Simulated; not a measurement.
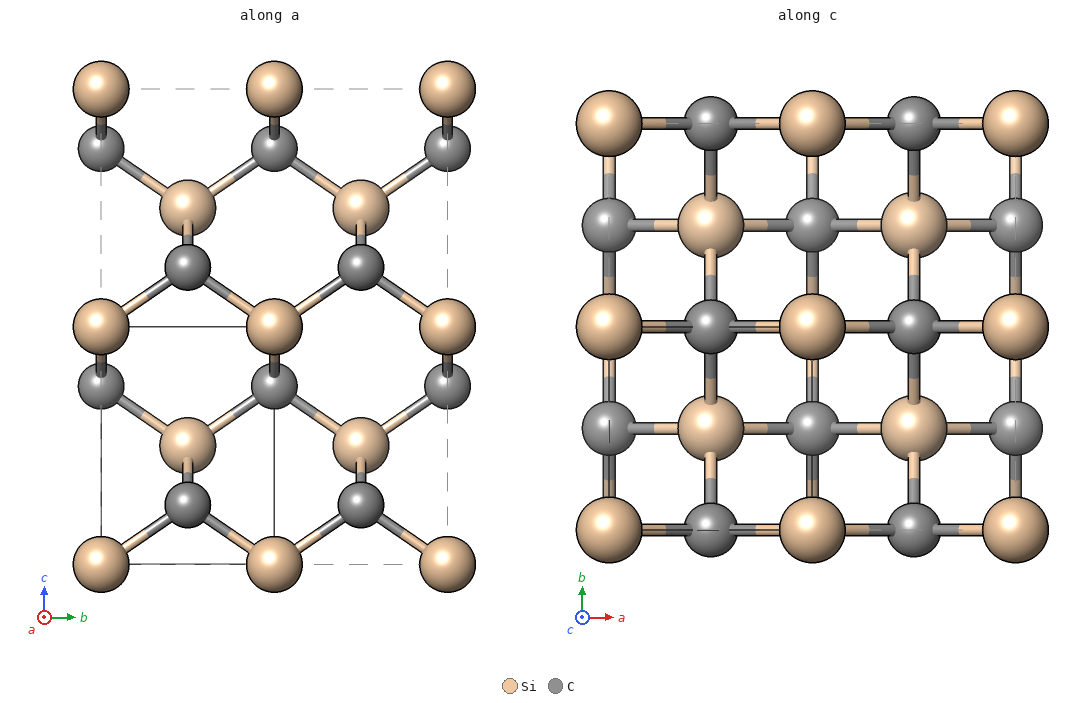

Crystal structure, ball-and-stick style, seen along the a axis and along the c axis. The picture spans 2×2×2 cells, one conventional unit cell being drawn with solid lines.

SiC, space group I-4m2 (No. 119), a = 3.08 Å, b = 3.08 Å, c = 4.23 Å, α = 90.00°, β = 90.00°, γ = 90.00°.

Method used: DFT, r2SCAN, plane waves, PAW. It ran with an energy cutoff of 500 eV, k-points about 0.32 Å⁻¹ apart, no spin polarisation.

Is the electronic structure metallic or gapped?

A semiconductor at this level, with a gap of 1.36 eV, indirect; the smallest direct gap is 5.05 eV.

Give the high-frequency dielectric constant.

ε∞ averages 6.5.

Provenance: a structure type filled with these elements by a generator (whether the compound takes this form wasn't checked). The cell was then strained or its atoms displaced on purpose. It was the input of a calculation with the program.

The run behind this (2 atoms in its input) took 24 s on 2 threads of AMD EPYC 7R13 (Zen 3), with a peak memory of 0.82 GiB. The host was shared, so the time is rough. The program was a development build.
